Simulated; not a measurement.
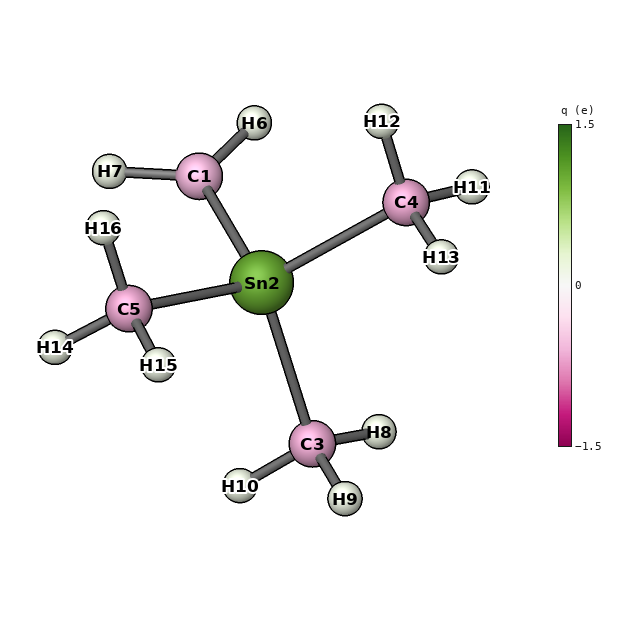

Atoms are coloured by their Mulliken charges. Charge 0, doublet. Computed geometry: PBE0-D4/def2-TZVP optimisation. Properties computed with UKS PBE0-D4/def2-TZVP, core potentials on Sn.

### Which atom carries the highest charge (most positive or least negative)?

Sn2 (1.02 e).

### And the lowest?

C4, C5 (−0.66 e).

Give the Mulliken charges atom by atom.

```json
{"atom": "C1", "value (e)": "−0.59"}
{"atom": "Sn2", "value (e)": "1.02"}
{"atom": "C3", "value (e)": "−0.65"}
{"atom": "C4", "value (e)": "−0.66"}
{"atom": "C5", "value (e)": "−0.66"}
{"atom": "H6", "value (e)": "0.14"}
{"atom": "H7", "value (e)": "0.14"}
{"atom": "H8", "value (e)": "0.14"}
{"atom": "H9", "value (e)": "0.14"}
{"atom": "H10", "value (e)": "0.14"}
{"atom": "H11", "value (e)": "0.14"}
{"atom": "H12", "value (e)": "0.14"}
{"atom": "H13", "value (e)": "0.14"}
{"atom": "H14", "value (e)": "0.14"}
{"atom": "H15", "value (e)": "0.14"}
{"atom": "H16", "value (e)": "0.14"}
```

Mulliken values depend strongly on the basis set and can even reverse the polarity of a bond.

Cost: the PBE0-D4/def2-TZVP vibrational analysis behind this (16 atoms in its input) needed 82 s on one NVIDIA H100 GPU, with 11 threads of AMD EPYC 7R13. Command: `dft run in.yaml --threads 11 --pin off --events-out ev --progress --plain --max-ram 174080MiB --backend cuda --devices 0, --max-vram 75GiB`. The host was shared with other jobs. The program was a development build.
